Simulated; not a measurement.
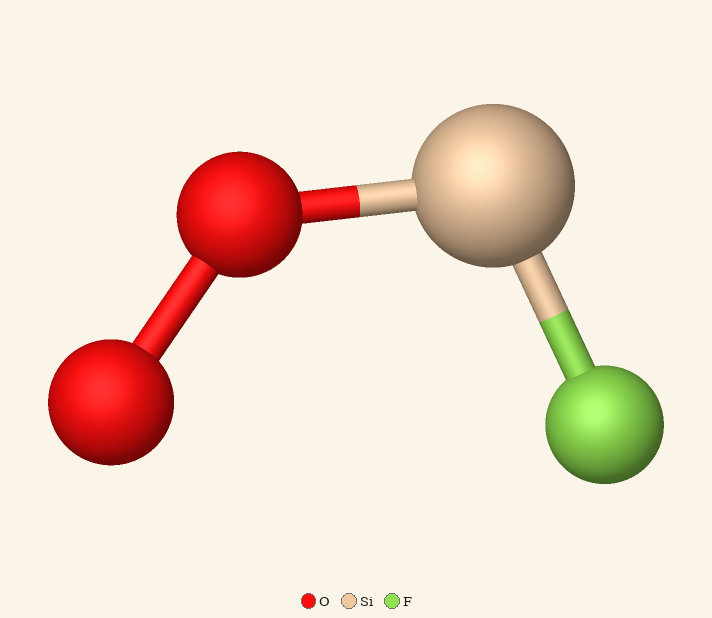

The species has charge −1 and is a spin singlet. The geometry was computed by an optimisation with PBE0-D4/def2-TZVPD. No frequency run is at hand to confirm it as a minimum. Level of theory: RKS PBE0-D4/def2-TZVPPD.

What does the calculation give?

The species is SiO₂F⁻.
- HOMO energy (Kohn–Sham orbital): −0.47 eV

The PBE0-D4/def2-TZVPPD run behind this (4 atoms in its input) needed 2 s (wall time) on 2 threads of Arm Neoverse V1. The host was shared with other jobs. The program was a development build.
